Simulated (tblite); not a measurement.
# Frequency calculation, with input and output: C4H3N2Si

C4H3N2Si, multiplicity 2, computed with GFN2-xTB harmonic vibrations, gas phase (tblite 0.8.0).

It belongs to a series of runs on one base structure; here: H removed from sp3 C.

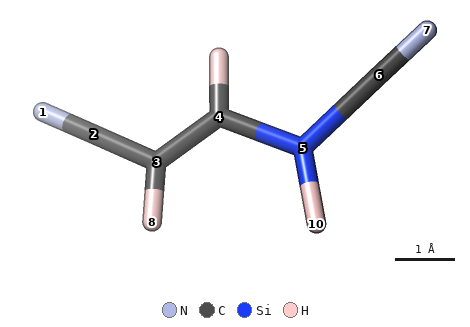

*The structure as given in the input (stick view, seen at a tilt; atoms are numbered from 1 in the order of the input).*

## The input
```
{"job": {"kind": "ir", "xc": "GFN2-xTB", "basis": "xTB"}, "charge": 0, "multiplicity": 2}
N     -2.928613     2.310131    -0.364195
C     -2.244893     1.383147    -0.358923
C     -1.421946     0.258460    -0.354716
C     -0.112518     0.317631     0.028425
Si     1.027877    -1.097953     0.061394
C      2.735748    -0.758536     0.627444
N      3.811327    -0.555100     0.984001
H     -1.885447    -0.665815    -0.672862
H      0.273540     1.285026     0.334120
H      0.753808    -2.472336    -0.307216
```

The first line tells a small driver script what to run in tblite; the rest is the geometry in Å.

Run as:
```bash
OMP_NUM_THREADS=1 python <driver script> task.json out
```

## Output
```
mode    cm-1     km/mol
  1      63.0     15.19
  2      87.5      0.58
  3     122.0      0.31
  4     161.1      3.92
  5     269.4      3.08
  6     299.0      0.00
  7     320.5      7.87
  8     323.0      4.02
  9     431.5     10.02
 10     516.7     19.10
 11     590.3     29.25
 12     679.2      1.96
 13     702.5     22.15
 14     894.0     17.87
 15     896.0     18.10
 16    1056.1      6.30
 17    1184.1      5.20
 18    1249.3     10.70
 19    1470.7    354.60
 20    2259.9    595.20
 21    2318.5    411.06
 22    2400.0    198.76
 23    3017.9      5.25
 24    3052.5     24.15
```

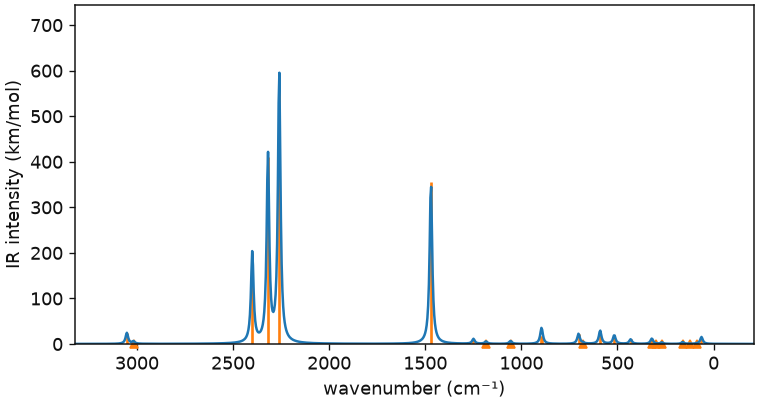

*Harmonic infrared spectrum, unscaled: sticks (degenerate modes added up, dark ones marked on the axis) with a Lorentzian envelope of 16 cm⁻¹ full width, scaled to the tallest stick.*

24 modes from 63 to 3052 cm⁻¹, none imaginary. The strongest line is at 2260 cm⁻¹ (595 km/mol).

## Summary

```json
{"quantity": "outcome", "value": "converged"}
{"quantity": "total energy", "value": "−475.9112 eV"}
{"quantity": "zero-point energy", "value": "34.8310 kcal/mol"}
{"quantity": "hardware", "value": "1 CPU thread, shared host"}
{"quantity": "peak memory", "value": "0.18 GiB"}
```

The GFN2-xTB harmonic vibrations run behind this (10 atoms in its input) took 0.2 s (wall time) on one thread of Arm Neoverse V2. The machine was shared with other jobs, which can slow a run.
